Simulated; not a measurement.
## Run report: CdTe, single-point calculation

System: CdTe (Fm-3m, 2 atoms in the cell).
Method: DFT, PBE, plane waves, PAW.

The run did not end well.

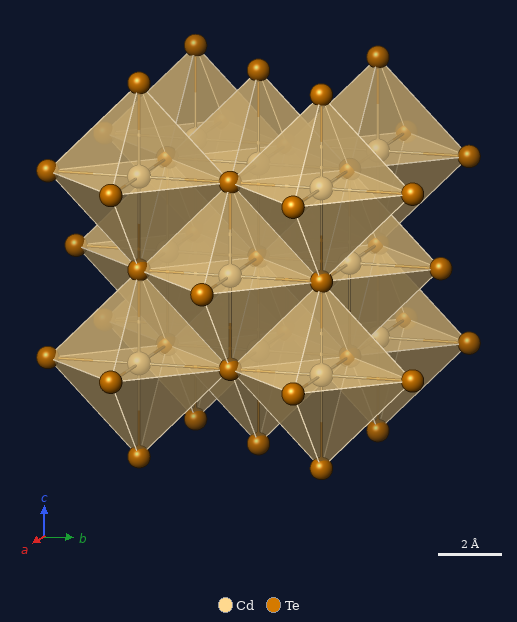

**Figure 1.** The structure (polyhedral view of the cell 4 times as large as that of the calculation, set on its symmetry axes, seen slightly off an axis; polyhedra are completed across the faces of the cell).

**Outcome**

- outcome: stopped at the time limit
- space group (tolerance 0.01 Å): Fm-3m (225)
- hardware: 1 thread of Intel Xeon @ 2.50GHz (Skylake/Cascade Lake), 189 GiB of memory available, shared host
- wall time: 55 s
- peak memory: 1.1 GiB

Settings chosen away from the usual ones: scf.lower_state_search set to full; hamiltonian.xc set to pbe (from lda). The run was cut off by its time limit, so the output is incomplete. Results for this metal are sensitive to the k-point mesh.

**The input**
```yaml
crystal:
  lattice:
    - [0.0, 3.054, 3.054]
    - [3.054, 0.0, 3.054]
    - [3.054, 3.054, 0.0]
  atoms:
    - { symbol: Cd, position: [0.0, 0.0, 0.0] }
    - { symbol: Te, position: [0.5, 0.5, 0.5] }
basis:
  ecutwfc: 420
kpoints:
  mp_grid: { grid: [12, 12, 12] }
hamiltonian:
  xc: pbe
scf:
  occupations: { method: fermi_dirac, width: 0.15 }
  lower_state_search: full
output:
  forces: true
  eigenvalues: true
  stress: true
```

Launched with:
```bash
dft run input.yaml --threads 1 --pin off --max-ram 2560MiB --backend cpu --events-out ev --progress --plain --runs-dir out
```

**Output**
```
the run goes by scf.lower_state_search full: where its kind and settings allow, a search for a lower-energy state can add stability tests and further SCF calculations, which can take many times as long as the SCF (see the manual's entry of the key); standard usually adds fewer, off none
Engine: dft, x86_64-unknown-linux-gnu
Pseudopotentials: kind: paw
Pseudopotential: Cd, paw, valence charge 20, recommended cutoff 420 eV (normal), Cd.paw
Pseudopotential: Te, paw, valence charge 16, recommended cutoff 420 eV (normal), Te.paw
Functional definition: PBE
  parameter kappa = 0.804
  parameter beta = 0.06672455060314922
  exchange = pbe_x(kappa = kappa, mu = beta*pi^2/3)
  correlation = pbe_c(beta = beta)
Crystal: 2 atoms, lattice volume = 56.969 Å³
Basis set: ecut = 420 eV, 1139 PW (Γ), exchange–correlation on 60×60×60 points (8 copies of the dense FFT grid, shifted against one another)
Bands: 22, of which v1, the nominal top of the filled ones, is band 18 counted from 1 (17 counted from 0)
Symmetry: 48 space group operations
Space group: Fm-3m (ITA 225), of the structure as read, at distance tolerance 3.8e-5 Å
k-points: 72 of 1728
Non-local potential: Cd, projectors of the file, l = 0: 3, l = 1: 2, l = 2: 2, l = 3: 1
Non-local potential: Te, projectors of the file, l = 0: 2, l = 1: 2, l = 2: 2, l = 3: 2
PAW form: soft (Blöchl's): semilocal exchange-correlation on the pseudo side does not see the compensation charge
PAW one-centre angular grid: Cd, 590 points (default); XC on 64 Gauss nodes
PAW one-centre angular grid: Te, 590 points (default); XC on 64 Gauss nodes
Initial density: superposition of atomic densities (neutral atoms: chi_scale 0, normalization atom), corrected by the library's trained network
Initial wavefunctions: pseudopotential atomic-orbital guess
Functional: x = pbe(κ = 0.804, μ = 0.2195149727645171), c = pbe(β = 0.06672455060314922)
SCF iter   1: F=—  HF=-15235.011227 eV  |F-HF|=—  |Δ(HF+E_count)|=         —  Δρ=1.68e-3  dr2=3.44e-3  ethr=1.77e-3  ⟨swp⟩=5.3  Hψ=6849  notcnv=0
preconditioner: auto → Kerker (q_TF=auto, 2.527 Å⁻¹)  [metal: Δε(μ)=0.006 eV  Ē_g=11.419 eV  σ=0.150 eV  W_gap=0.01  n_scr=14 (ndim 8)  ℏωp=20.9 eV  f_vac=0.027  D(μ)=0.74/eV (n_scr^D=0)]
SCF iter   2: F=—  HF=-15235.010852 eV  |F-HF|=—  |Δ(HF+E_count)|=   3.75e-4  Δρ=1.10e-3  dr2=1.51e-3  ethr=9.56e-6  ⟨swp⟩=2.0  Hψ=2689  notcnv=0
SCF iter   3: F=—  HF=-15235.010566 eV  |F-HF|=—  |Δ(HF+E_count)|=   2.87e-4  Δρ=2.04e-4  dr2=1.96e-5  ethr=4.20e-6  ⟨swp⟩=2.0  Hψ=2200  notcnv=0
SCF iter   4: F=—  HF=-15235.010572 eV  |F-HF|=—  |Δ(HF+E_count)|=   6.52e-6  Δρ=9.28e-5  dr2=6.62e-6  ethr=5.46e-8  ⟨swp⟩=2.0  Hψ=1809  notcnv=0
SCF iter   5: F=—  HF=-15235.010579 eV  |F-HF|=—  |Δ(HF+E_count)|=   6.90e-6  Δρ=2.69e-5  dr2=4.84e-7  ethr=1.84e-8  ⟨swp⟩=2.0  Hψ=2242  notcnv=0
SCF iter   6: F=-15235.010579 eV  HF=-15235.010580 eV  |F-HF|=1.85e-8  |Δ(HF+E_count)|=   4.66e-7  Δρ=1.06e-5  dr2=5.26e-8  ethr=2.78e-10  ⟨swp⟩=6.6  Hψ=6797  notcnv=0
SCF 1 converged in 6 iterations: F = -15235.010579 eV  dr2 = 5.26e-8
  greatest PAW one-centre occupation: 1.000 electrons in one spin orbital (limit 2), on the Cd atom at site 0 (counted from 0), in its partial waves of l = 0
```

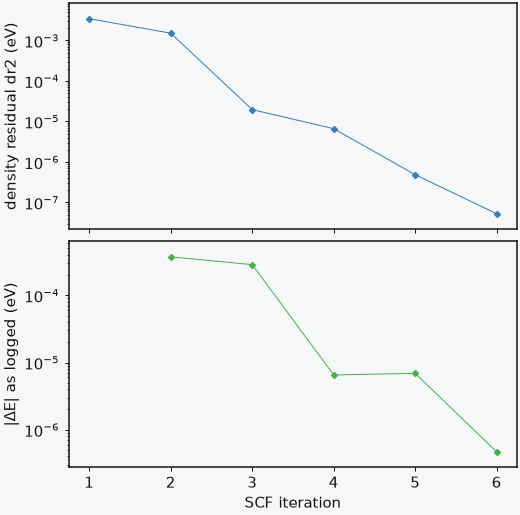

**Figure 2.** Convergence of the self-consistent field: density residual dr2 and size of the energy change against the SCF iteration. The run ended after 6 iterations.

```
Symmetry: 1 space group operations
k-points: 868 of 1728 (time reversal used)
Initial density: read from a saved state, or passed on in memory by an earlier SCF of this step, an earlier step, the calling program or the single point that the run made first
```
